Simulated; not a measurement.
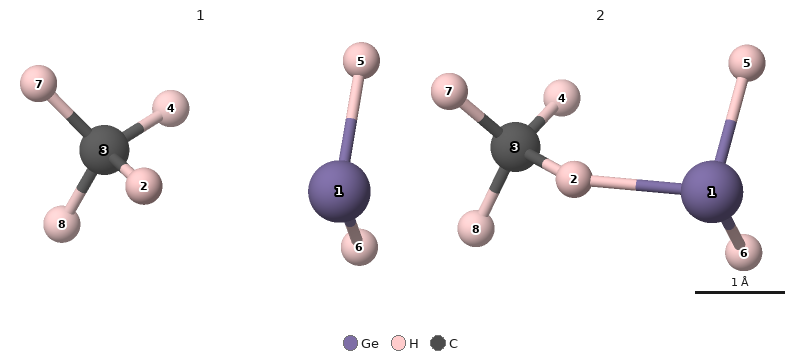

Two geometries of CH6Ge, drawn at one scale. One is the start of a relaxation, the other its converged end. The picture is a ball-and-stick view, seen at a tilt.

Level of theory: RKS PBE0-D4/def2-SVP. Set-up: no spin polarisation; force threshold 0.03 eV/Å; at most 50 steps.

Question: Which of the two is the end point?

Answer: Structure 1 is the relaxed one. The run was meant to prepare an end point of a later path (reaction) calculation, from a guessed geometry; whether the relaxed structure still is that end point isn't judged here. H2 moves most after the best rigid fit: 0.36 Å. Largest moves by element: H 0.36 Å, Ge 0.31 Å, C 0.14 Å. Among the contacts that change: Ge1–H2 1.593 → 2.218 Å, Ge1–C3 2.581 → 2.940 Å, H2–C3 1.174 → 1.114 Å, C3–H4 1.085 → 1.097 Å. Bonds break, among them: Ge1–H2 (1.59 → 2.22 Å). Bond angles that change, for instance: H2–C3–H7 102.0° → 106.4°, H2–C3–H4 115.6° → 112.5°, H2–C3–H8 104.3° → 107.3°. After 5 accepted moves (6 points after the start) the energy has fallen by 0.464 eV. Largest force component: 1.7 eV/Å at the start, 0.0076 eV/Å at the end. The line search rejected the trial step at point 4 of the run, counted from 0.

Run time: the PBE0-D4/def2-SVP relaxation behind this (8 atoms in its input) took 9.3 s (wall time) on 2 threads of Arm Neoverse V2, with a peak memory of 0.14 GiB. The command was `dft run input.yaml --threads 2 --pin off --max-ram 3072MiB --backend cpu --events-out ev --progress --plain --runs-dir out`. The host was shared with other jobs. The program was a development build.
